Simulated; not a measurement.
**C2H8OSi: molecular dynamics**

Aim: follow the molecule's vibrations and see whether its bonds hold. The start is relaxed first. Runs: 150 steps of 0.5 fs at constant energy (fourth-order Milne integrator), with velocities drawn for 500 K; 40 steps of 2 fs under a Nosé-Hoover thermostat at 2000 K. SMILES of the start: CO[SiH2]C.

Program: an electronic-structure code. Level of theory: RKS r2SCAN-D4/6-31G. These are calculated values, not measurements.

## Step 1: Starting point

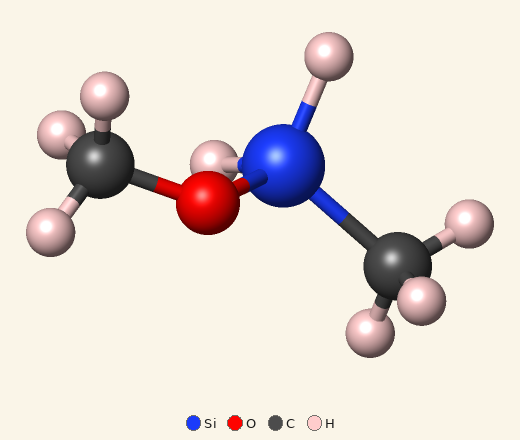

Start, viewed from a chosen angle; silicon blue, oxygen red, carbon dark grey, hydrogen pink.

As a file:

```xyz
12

Si    0.0000    0.0000    0.0000
O     0.0000    0.0000    1.6800
C    -1.1112   -0.3437    2.4945
H    -1.8140   -0.9775    1.9143
H    -0.7584   -0.9037    3.3856
H    -1.6313    0.5809    2.8212
C     1.7634    0.0000   -0.6227
H     2.1111   -1.0463   -0.7509
H     1.8119    0.5276   -1.5981
H     2.4154    0.5187    0.1108
H    -0.6877    1.1914   -0.4862
H    -0.6877   -1.1914   -0.4862
```

## Step 2: Preparing the start

input.yaml

```yaml
crystal:
  periodic: [false, false, false]
  atoms:
    - { symbol: Si, position_ang: [0.0, 0.0, 0.0] }
    - { symbol: O, position_ang: [0.0, 0.0, 1.68] }
    - { symbol: C, position_ang: [-1.1112, -0.3437, 2.4945] }
    - { symbol: H, position_ang: [-1.814, -0.9775, 1.9143] }
    - { symbol: H, position_ang: [-0.7584, -0.9037, 3.3856] }
    - { symbol: H, position_ang: [-1.6313, 0.5809, 2.8212] }
    - { symbol: C, position_ang: [1.7634, 0.0, -0.6227] }
    - { symbol: H, position_ang: [2.1111, -1.0463, -0.7509] }
    - { symbol: H, position_ang: [1.8119, 0.5276, -1.5981] }
    - { symbol: H, position_ang: [2.4154, 0.5187, 0.1108] }
    - { symbol: H, position_ang: [-0.6877, 1.1914, -0.4862] }
    - { symbol: H, position_ang: [-0.6877, -1.1914, -0.4862] }
basis:
  gaussian: { orbitals: "6-31G" }
hamiltonian:
  xc: r2scan
  dispersion: d4
relax:
  f_tol: 0.02
  max_steps: 40
```

Launch:

```console
$ dft run input.yaml --threads 1 --pin off --max-ram 2048MiB --backend cpu --events-out ev --progress --plain --runs-dir out
```

Standard output, shortened:

```text
Warning: RAYON_NUM_THREADS=1 ignored (pool sized by the plan → 1); use --threads N
[...]
Functional definition: r2SCAN
[...]
791 factors; integrals over basis functions are off by at most 1.7e-4 eV
[...]
mean field -12123.66811439 eV, -445.5365854866 hartree, gradient 5.4e-6 eV, S^2 0.000000; 0 other end points of the search recorded, 0 dependent functions left out
[...]
reference -12123.66812335 eV, -445.5365858158 hartree; 21, 21 occupied and 35, 35 virtual orbitals, 791 factors
relax step   1: F+E_penalty+E_count = -12123.71826181 eV  Δ(F+E_penalty+E_count) = +0.000e0 eV  max|allowed force component| = 1.147e0 eV/Å  Δτ_max = 0.0000 Å  (24 SCF iters, accepted)
[...]
relax step   7: F+E_penalty+E_count = -12123.92773840 eV  Δ(F+E_penalty+E_count) = -3.703e-4 eV  max|allowed force component| = 1.372e-2 eV/Å  Δτ_max = 0.0230 Å  (27 SCF iters, accepted)
[...]
relax step   8: F+E_penalty+E_count = -12123.92780693 eV  Δ(F+E_penalty+E_count) = -6.853e-5 eV  max|allowed force component| = 1.131e-2 eV/Å  Δτ_max = 0.0208 Å  (27 SCF iters, accepted)
791 factors; integrals over basis functions are off by at most 1.6e-4 eV
mean field -12123.87785161 eV, -445.5442931869 hartree, gradient 1.1e-5 eV, S^2 0.000000; 1 other end points of the search recorded, 0 dependent functions left out
[...]
reference -12123.87786055 eV, -445.5442935156 hartree; 21, 21 occupied and 35, 35 virtual orbitals, 791 factors
Total energy: -12123.92781587 eV, -445.5461293400 hartree
Atom 0 at    -0.004248     0.033392    -0.018136 Å, force    -0.005509     0.000306    -0.008984 eV/Å
Atom 1 at     0.072019    -0.348275     1.677483 Å, force    -0.007547    -0.000946     0.006752 eV/Å
Atom 2 at    -1.119876    -0.418406     2.497841 Å, force     0.009331    -0.000010    -0.007116 eV/Å
Atom 3 at    -1.809280    -1.198389     2.141460 Å, force    -0.000396    -0.000160    -0.001295 eV/Å
Atom 4 at    -0.793659    -0.667158     3.510121 Å, force     0.001635    -0.000504     0.001705 eV/Å
Atom 5 at    -1.652201     0.544337     2.519030 Å, force    -0.000412     0.001120     0.000111 eV/Å
Atom 6 at     1.783112     0.005150    -0.636106 Å, force    -0.004575     0.004542    -0.001365 eV/Å
Atom 7 at     2.221505    -0.986564    -0.481947 Å, force    -0.002364     0.006837     0.000140 eV/Å
Atom 8 at     1.831627     0.247080    -1.704412 Å, force     0.000803    -0.003224     0.011308 eV/Å
Atom 9 at     2.384225     0.736010    -0.084560 Å, force    -0.003066    -0.006984    -0.005439 eV/Å
Atom 10 at    -0.641036     1.393044    -0.216095 Å, force     0.006252     0.002518     0.002404 eV/Å
Atom 11 at    -0.860690    -0.984221    -0.742380 Å, force     0.005847    -0.003495     0.001778 eV/Å
Dipole moment:    -0.152314     0.041629    -0.122974 e Å
```

Wall time 40 s (1 thread of Arm Neoverse V1, shared host); peak memory 0.15 GiB.

Step by step:

| step | energy from step 1 (eV) | largest force component (eV/Å) |
| --- | --- | --- |
| 1 | 0.0000 | 1.1471 |
| 2 | -0.1419 | 0.6998 |
| 3 | -0.1743 | 0.1830 |
| 4 | -0.1957 | 0.2826 |
| 5 | -0.2022 | 0.2331 |
| 6 | -0.2091 | 0.0358 |
| 7 | -0.2095 | 0.0137 |
| 8 | -0.2095 | 0.0113 |

Step 1 is the start.

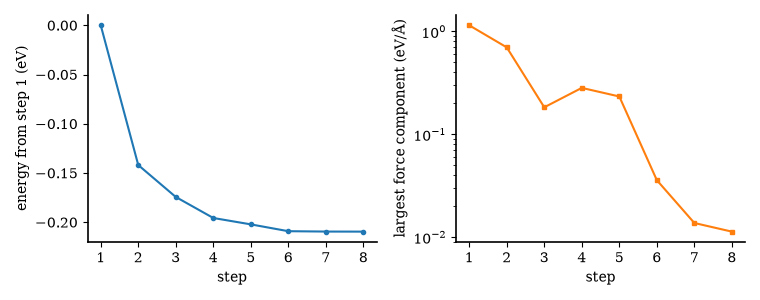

Energy and largest force along the relaxation.

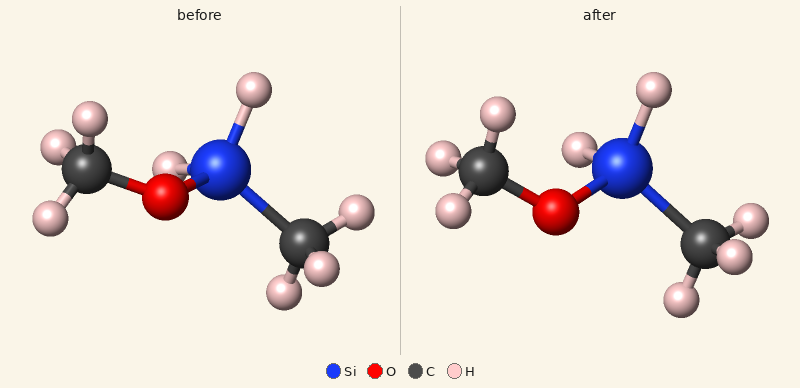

The structure before (left) and after (right), drawn at the same scale.

After: Bond lengths: Si1–O2 1.740 Å, O2–C3 1.449 Å, C3–H4 1.100 Å, C3–H5 1.092 Å, C3–H6 1.100 Å, Si1–C7 1.891 Å, C7–H8 1.095 Å, C7–H9 1.096 Å, C7–H10 1.095 Å, Si1–H11 1.514 Å, Si1–H12 1.514 Å. Angles (14 of 19 angles, heavy atoms first): Si1–O2–C3 121.8°, O2–Si1–C7 105.9°, O2–Si1–H11 110.0°, O2–Si1–H12 110.1°, C7–Si1–H11 111.6°, C7–Si1–H12 111.6°, O2–C3–H4 111.5°, O2–C3–H5 106.9°, O2–C3–H6 111.5°, Si1–C7–H8 110.2°, Si1–C7–H9 110.9°, Si1–C7–H10 110.1°, H11–Si1–H12 107.6°, H4–C3–H5 109.0°.

## Step 3: Run 1

150 steps of 0.5 fs at constant energy (fourth-order milne integrator), with velocities drawn for 500 K, from the relaxed start.

input.yaml

```yaml
crystal:
  periodic: [false, false, false]
  atoms:
    - { symbol: Si, position_ang: [-0.004248, 0.033392, -0.018136] }
    - { symbol: O, position_ang: [0.072019, -0.348275, 1.677483] }
    - { symbol: C, position_ang: [-1.119876, -0.418406, 2.497841] }
    - { symbol: H, position_ang: [-1.80928, -1.198389, 2.14146] }
    - { symbol: H, position_ang: [-0.793659, -0.667158, 3.510121] }
    - { symbol: H, position_ang: [-1.652201, 0.544337, 2.51903] }
    - { symbol: C, position_ang: [1.783112, 0.00515, -0.636106] }
    - { symbol: H, position_ang: [2.221505, -0.986564, -0.481947] }
    - { symbol: H, position_ang: [1.831627, 0.24708, -1.704412] }
    - { symbol: H, position_ang: [2.384225, 0.73601, -0.08456] }
    - { symbol: H, position_ang: [-0.641036, 1.393044, -0.216095] }
    - { symbol: H, position_ang: [-0.86069, -0.984221, -0.74238] }
basis:
  gaussian: { orbitals: "6-31G" }
hamiltonian:
  xc: r2scan
  dispersion: d4
md:
  timestep: 0.5
  n_steps: 150
  ensemble: nve_milne
  temperature: 500.0
  initial_velocities: maxwell_boltzmann
  seed: 537400
```

Launch:

```console
$ dft run input.yaml --threads 1 --pin off --max-ram 2048MiB --backend cpu --events-out ev --progress --plain --runs-dir out
```

Standard output, shortened:

```text
Warning: RAYON_NUM_THREADS=1 ignored (pool sized by the plan → 1); use --threads N
[...]
Functional definition: r2SCAN
[...]
791 factors; integrals over basis functions are off by at most 1.6e-4 eV
[...]
mean field -12123.87785311 eV, -445.5442932421 hartree, gradient 5.5e-5 eV, S^2 0.000000; 0 other end points of the search recorded, 0 dependent functions left out
[...]
reference -12123.87786212 eV, -445.5442935732 hartree; 21, 21 occupied and 35, 35 virtual orbitals, 791 factors
md step     0: t =     0.00 fs  T =   500.0 K  F+E_penalty+E_count = -12123.92780843 eV  E_kin = 0.646300 eV  conserved = -12123.28150844 eV  (24 SCF iters)
[...]
md step    18: t =     9.00 fs  T =   110.1 K  F+E_penalty+E_count = -12123.42398055 eV  E_kin = 0.142370 eV  conserved = -12123.28161079 eV  (26 SCF iters)
[...]
md step    36: t =    18.00 fs  T =   272.7 K  F+E_penalty+E_count = -12123.63407001 eV  E_kin = 0.352538 eV  conserved = -12123.28153189 eV  (28 SCF iters)
[...]
md step    54: t =    27.00 fs  T =   324.0 K  F+E_penalty+E_count = -12123.70031182 eV  E_kin = 0.418779 eV  conserved = -12123.28153281 eV  (25 SCF iters)
[...]
md step    72: t =    36.00 fs  T =   101.5 K  F+E_penalty+E_count = -12123.41276897 eV  E_kin = 0.131211 eV  conserved = -12123.28155791 eV  (28 SCF iters)
md step    73: t =    36.50 fs  T =    95.9 K  F+E_penalty+E_count = -12123.40557528 eV  E_kin = 0.124001 eV  conserved = -12123.28157415 eV  (23 SCF iters)
md step    74: t =    37.00 fs  T =   101.8 K  F+E_penalty+E_count = -12123.41313860 eV  E_kin = 0.131587 eV  conserved = -12123.28155136 eV  (27 SCF iters)
```

## Step 4: More of the same log: dynamics from the start

The log, continued, shortened:

```text
md step    75: t =    37.50 fs  T =   117.3 K  F+E_penalty+E_count = -12123.43313921 eV  E_kin = 0.151610 eV  conserved = -12123.28152882 eV  (27 SCF iters)
[...]
md step    94: t =    47.00 fs  T =   314.0 K  F+E_penalty+E_count = -12123.68748651 eV  E_kin = 0.405920 eV  conserved = -12123.28156636 eV  (27 SCF iters)
[...]
md step   113: t =    56.50 fs  T =   305.7 K  F+E_penalty+E_count = -12123.67671021 eV  E_kin = 0.395149 eV  conserved = -12123.28156170 eV  (24 SCF iters)
[...]
md step   132: t =    66.00 fs  T =   147.0 K  F+E_penalty+E_count = -12123.47166888 eV  E_kin = 0.190063 eV  conserved = -12123.28160632 eV  (28 SCF iters)
[...]
md step   149: t =    74.50 fs  T =   364.5 K  F+E_penalty+E_count = -12123.75270605 eV  E_kin = 0.471133 eV  conserved = -12123.28157341 eV  (27 SCF iters)
[...]
Atom 2 at    -1.126612    -0.293125     2.539752 Å, force     2.358627     0.144187    -0.074947 eV/Å
Atom 3 at    -1.977786    -0.900278     2.377745 Å, force    -0.810179    -1.145309    -0.604401 eV/Å
Atom 4 at    -0.711835    -0.463337     3.519100 Å, force    -0.020335    -0.305530     0.563413 eV/Å
Atom 5 at    -1.420883     0.723935     2.503134 Å, force    -0.451644     1.417855    -0.197720 eV/Å
Atom 6 at     1.796693     0.106268    -0.622388 Å, force     0.347694    -0.864472    -0.039999 eV/Å
Atom 7 at     2.325338    -0.878240    -0.530164 Å, force    -0.432700     0.717094     0.092495 eV/Å
Atom 8 at     1.904267     0.422217    -1.662302 Å, force    -0.231897     0.041476    -0.169784 eV/Å
Atom 9 at     2.311357     0.844238    -0.010199 Å, force     0.202164     0.079218     0.238059 eV/Å
Atom 10 at    -0.685184     1.325726    -0.134756 Å, force    -0.107253     0.251563    -0.031504 eV/Å
Atom 11 at    -0.880706    -1.067536    -0.828051 Å, force     0.655947     0.767821     0.369383 eV/Å
Dipole moment:    -0.123185     0.196574    -0.081142 e Å
```

It took 11 min on 1 thread of Arm Neoverse V1, shared host; peak memory 0.12 GiB.

## Step 5: What the atoms did

The trajectory, every 6 steps (energies from step 0):

| time (fs) | T (K) | potential energy change (meV/atom) | total energy change (meV/atom) |
| --- | --- | --- | --- |
| 0.0 | 500 | 0.0 | 0.00 |
| 3.0 | 258 | 26.0 | -0.01 |
| 6.0 | 257 | 26.2 | 0.00 |
| 9.0 | 110 | 42.0 | -0.01 |
| 12.0 | 229 | 29.2 | -0.01 |
| 15.0 | 217 | 30.5 | 0.00 |
| 18.0 | 273 | 24.5 | 0.00 |
| 21.0 | 239 | 28.1 | -0.01 |
| 24.0 | 292 | 22.4 | -0.01 |
| 27.0 | 324 | 19.0 | 0.00 |
| 30.0 | 330 | 18.3 | -0.01 |
| 33.0 | 258 | 26.1 | -0.01 |
| 36.0 | 102 | 42.9 | 0.00 |
| 39.0 | 192 | 33.2 | 0.00 |
| 42.0 | 244 | 27.6 | -0.01 |
| 45.0 | 341 | 17.1 | 0.00 |
| 48.0 | 291 | 22.5 | 0.00 |
| 51.0 | 290 | 22.6 | 0.00 |
| 54.0 | 243 | 27.7 | -0.01 |
| 57.0 | 289 | 22.7 | -0.01 |
| 60.0 | 158 | 36.8 | 0.00 |
| 63.0 | 220 | 30.1 | -0.01 |
| 66.0 | 147 | 38.0 | -0.01 |
| 69.0 | 268 | 25.0 | 0.00 |
| 72.0 | 328 | 18.6 | 0.00 |
| 75.0 | 323 | 19.1 | 0.00 |

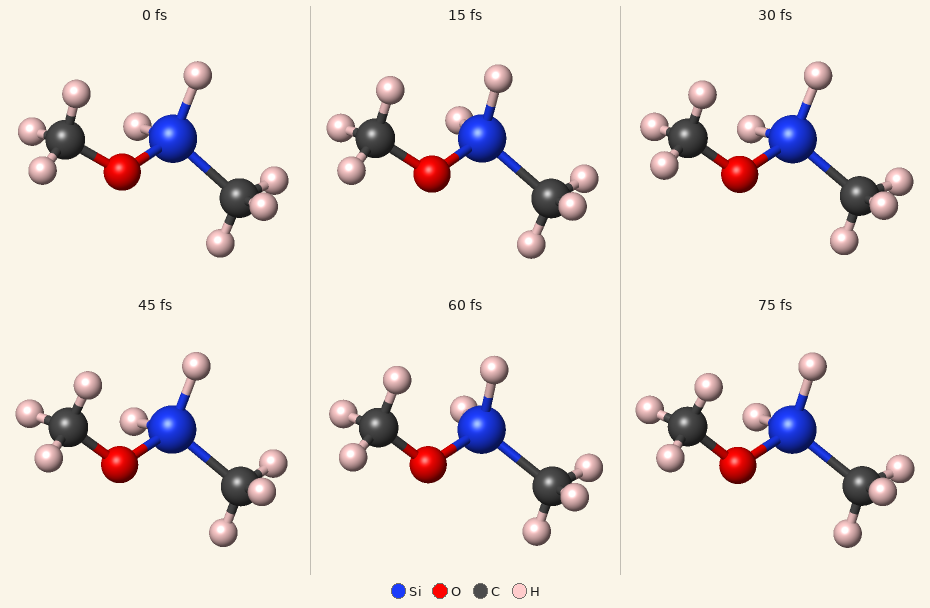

The system at six times, viewed from a chosen angle. Sticks join atoms within a bonding distance in each frame.

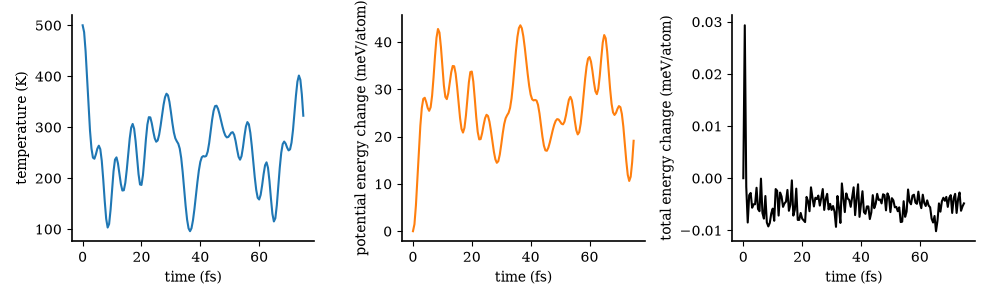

Traces against time; each panel has its own scale.

## Step 6: Frames from the trajectory

Extended XYZ, with forces in eV/Å:

```xyz
12
time_fs=9.5 T=138 dE=0.4672
Si   -0.023    0.013   -0.032    0.519    0.177   -0.022
O     0.105   -0.361    1.681   -0.848   -0.010    0.691
C    -1.144   -0.376    2.528    1.977   -1.021   -1.186
H    -1.711   -1.139    2.085   -1.469   -1.338   -0.430
H    -0.893   -0.691    3.515    0.634   -0.081    0.797
H    -1.723    0.501    2.563   -0.403    1.776   -0.233
C     1.802    0.015   -0.633   -0.019    1.136   -0.694
H     2.280   -0.945   -0.531    0.080   -0.705    0.281
H     1.874    0.268   -1.718   -0.254   -0.067    0.510
H     2.430    0.758   -0.102   -0.429   -0.275   -0.009
H    -0.671    1.369    0.075   -0.068    0.160   -0.526
H    -0.840   -0.877   -1.035    0.280    0.248    0.822
12
time_fs=19.0 T=208 dE=0.3776
Si   -0.021    0.008   -0.037    0.998    1.470    1.518
O     0.093   -0.379    1.711   -0.183   -0.861   -1.600
C    -1.135   -0.391    2.495    1.638    0.619    0.050
H    -1.900   -1.075    2.232   -0.685   -1.112   -0.720
H    -0.785   -0.591    3.480    0.026   -0.274    1.076
H    -1.507    0.597    2.453   -0.984    1.398    0.185
C     1.812    0.034   -0.642   -1.272    1.513    0.042
H     2.201   -0.941   -0.467    0.629   -0.977   -0.075
H     1.804    0.307   -1.727    0.385   -0.181    0.790
H     2.357    0.767   -0.008   -0.130   -0.347   -0.630
H    -0.708    1.391   -0.006    0.237   -0.338   -0.252
H    -0.814   -0.830   -0.919   -0.661   -0.910   -0.385
12
time_fs=28.0 T=359 dE=0.1823
Si   -0.002    0.022   -0.018   -0.802   -1.266   -0.305
O     0.069   -0.431    1.679    0.452    0.108   -0.695
C    -1.101   -0.364    2.483   -1.377    0.831    0.600
H    -1.918   -1.085    2.205    0.666    0.368   -0.040
H    -0.826   -0.541    3.527    0.164   -0.228   -0.066
H    -1.535    0.678    2.465    0.103   -0.711   -0.079
C     1.765    0.051   -0.626    0.964    1.070   -0.592
H     2.222   -0.915   -0.516    0.328   -0.730    0.270
H     1.926    0.330   -1.696   -0.566   -0.092    0.527
H     2.376    0.785   -0.050   -0.444   -0.447   -0.119
H    -0.662    1.335   -0.264   -0.179    0.391    0.178
H    -0.922   -1.067   -0.717    0.691    0.707    0.322
12
time_fs=37.5 T=117 dE=0.4947
Si    0.003    0.021   -0.001   -0.327    0.156   -0.931
O     0.066   -0.476    1.621    0.018    1.377    2.173
C    -1.102   -0.308    2.509   -1.190   -1.410   -1.206
H    -1.802   -1.123    2.085    0.247    1.166    1.058
H    -0.800   -0.609    3.534   -0.139    0.514   -0.568
H    -1.663    0.702    2.456    1.186   -1.262    0.135
C     1.761    0.061   -0.619    0.405    0.338   -0.036
H     2.247   -0.905   -0.491    0.045   -0.211   -0.151
H     1.778    0.370   -1.678    0.210   -0.085    0.285
H     2.331    0.778   -0.002   -0.106   -0.031   -0.332
H    -0.649    1.367   -0.381    0.067   -0.346    0.441
H    -0.809   -1.108   -0.504   -0.415   -0.206   -0.868
12
time_fs=47.0 T=314 dE=0.2403
Si   -0.004    0.007   -0.009   -0.101   -0.700   -0.670
O     0.063   -0.462    1.650   -0.379   -0.364    0.029
C    -1.107   -0.335    2.481   -0.645    1.299    1.531
H    -2.011   -1.032    2.310    1.452    0.828   -0.229
H    -0.724   -0.482    3.523   -0.481   -0.195   -0.647
H    -1.437    0.771    2.459   -0.083   -1.450   -0.076
C     1.782    0.071   -0.613   -0.398   -0.275   -0.003
H     2.256   -0.923   -0.542   -0.001    0.423    0.049
H     1.747    0.388   -1.653    0.236    0.010   -0.373
H     2.319    0.827   -0.044    0.332   -0.041    0.147
H    -0.678    1.339   -0.202   -0.083    0.139    0.123
H    -0.805   -1.052   -0.783    0.152    0.326    0.118
12
time_fs=56.0 T=310 dE=0.2455
Si   -0.013   -0.018   -0.032    0.214    0.525    0.242
O     0.051   -0.460    1.682    0.504   -0.764   -1.260
C    -1.096   -0.314    2.511   -0.469    0.269    0.535
H    -1.941   -0.967    2.249    0.166   -0.273   -0.038
H    -0.783   -0.513    3.548   -0.128    0.048   -0.278
H    -1.466    0.711    2.423   -0.194    0.362    0.276
C     1.788    0.094   -0.620    0.639   -1.521    0.265
H     2.333   -0.893   -0.556   -0.748    0.615    0.126
H     1.866    0.366   -1.655   -0.273    0.303   -0.905
H     2.412    0.780   -0.077    0.086    0.582    0.619
H    -0.725    1.327    0.054    0.097   -0.064   -0.252
H    -0.773   -0.843   -1.091    0.104   -0.082    0.670
12
time_fs=65.5 T=121 dE=0.4893
Si   -0.013   -0.025   -0.045    0.648    1.513    1.302
O     0.057   -0.490    1.663   -0.092    0.293    0.094
C    -1.119   -0.267    2.554    2.081   -1.716   -0.584
H    -1.784   -0.989    2.204   -1.979   -1.219   -0.309
H    -0.848   -0.553    3.561    0.490    0.118    0.316
H    -1.558    0.681    2.539   -0.401    1.978   -0.302
C     1.817    0.109   -0.636   -0.993   -1.702    0.974
H     2.241   -0.925   -0.482   -0.075    0.993   -0.341
H     1.839    0.396   -1.672    0.255    0.132   -0.639
H     2.330    0.805    0.003    0.465    0.414    0.217
H    -0.725    1.317    0.130    0.100   -0.067   -0.474
H    -0.765   -0.808   -1.032   -0.500   -0.735   -0.253
12
time_fs=75.0 T=323 dE=0.2293
Si   -0.002   -0.004   -0.035   -0.587   -1.204   -0.199
O     0.052   -0.510    1.647   -0.923    0.100    0.053
C    -1.127   -0.293    2.540    2.359    0.144   -0.075
H    -1.978   -0.900    2.378   -0.810   -1.145   -0.604
H    -0.712   -0.463    3.519   -0.020   -0.305    0.563
H    -1.421    0.724    2.503   -0.452    1.418   -0.198
C     1.797    0.106   -0.622    0.348   -0.865   -0.040
H     2.325   -0.878   -0.530   -0.433    0.717    0.092
H     1.904    0.422   -1.662   -0.232    0.042   -0.170
H     2.311    0.844   -0.010    0.202    0.079    0.238
H    -0.685    1.326   -0.135   -0.107    0.252   -0.032
H    -0.881   -1.067   -0.828    0.656    0.768    0.369
```

On run 1: The temperature starts at 500 K and averages 255 K in the second half, where it ranges from 115 to 401 K; a mean near half the start is what vibrations about a minimum give, since they share energy equally between motion and strain. The total energy strays from its start by at most 0.03 meV/atom, 0.1 % of the mean kinetic energy, which is good for a step of 0.5 fs. The bonding pattern survives the run.

## Step 7: Run 2

40 steps of 2 fs under a Nosé-Hoover thermostat at 2000 K, from the relaxed start.

input.yaml: that of step 3 with these lines changed.

```diff
@@ -21,7 +21,7 @@
 md:
-  timestep: 0.5
-  n_steps: 150
-  ensemble: nve_milne
-  temperature: 500.0
+  timestep: 2.0
+  n_steps: 40
+  ensemble: nvt_nose_hoover
+  temperature: 2000.0
   initial_velocities: maxwell_boltzmann
-  seed: 537400
+  seed: 831486
```

Launch:

```console
$ dft run input.yaml --threads 1 --pin off --max-ram 2048MiB --backend cpu --events-out ev --progress --plain --runs-dir out
```

Standard output, shortened:

```text
Warning: RAYON_NUM_THREADS=1 ignored (pool sized by the plan → 1); use --threads N
[...]
Functional definition: r2SCAN
[...]
791 factors; integrals over basis functions are off by at most 1.6e-4 eV
[...]
mean field -12123.87785311 eV, -445.5442932421 hartree, gradient 5.5e-5 eV, S^2 0.000000; 0 other end points of the search recorded, 0 dependent functions left out
[...]
reference -12123.87786212 eV, -445.5442935732 hartree; 21, 21 occupied and 35, 35 virtual orbitals, 791 factors
md step     0: t =     0.00 fs  T =  2000.0 K  F+E_penalty+E_count = -12123.92780843 eV  E_kin = 2.585200 eV  conserved = -12121.34260845 eV  (24 SCF iters)
[...]
md step    10: t =    20.00 fs  T =  1326.7 K  F+E_penalty+E_count = -12122.92733829 eV  E_kin = 1.714950 eV  conserved = -12121.23243600 eV  (27 SCF iters, 5 dispersion substeps)
[...]
Atom 2 at    -1.035011    -0.362747     2.494827 Å, force    -0.941638    -1.072535     1.110065 eV/Å
Atom 3 at    -1.390364     0.730943     2.384116 Å, force     0.773069    -1.530489    -0.144600 eV/Å
Atom 4 at    -2.100872    -0.956433     2.980460 Å, force     3.428303     1.153430    -1.854422 eV/Å
Atom 5 at    -0.127496    -0.468924     3.144012 Å, force    -1.524964     0.504319     0.625046 eV/Å
Atom 6 at     1.784977    -0.155990    -0.578495 Å, force     0.530393    -0.672680    -0.998637 eV/Å
Atom 7 at     2.274866     0.777378    -1.084646 Å, force    -0.477376    -1.890954     0.806686 eV/Å
Atom 8 at     2.419884    -0.598646     0.300039 Å, force    -1.019604     0.968169    -1.703051 eV/Å
Atom 9 at     1.574824    -1.007865    -1.357516 Å, force     0.819875     1.552051     1.236827 eV/Å
Atom 10 at     0.420647     1.479633     1.046653 Å, force    -0.086269     0.959646     0.382873 eV/Å
Atom 11 at    -0.991801     0.768506    -0.860537 Å, force     0.206812    -0.168271     0.190744 eV/Å
Dipole moment:    -0.004470     0.396491    -0.037936 e Å
```

Run time: 3.1 min. Hardware: 1 thread of Arm Neoverse V1, shared host; peak memory 0.12 GiB.

(Continued in part 2 of 2.)
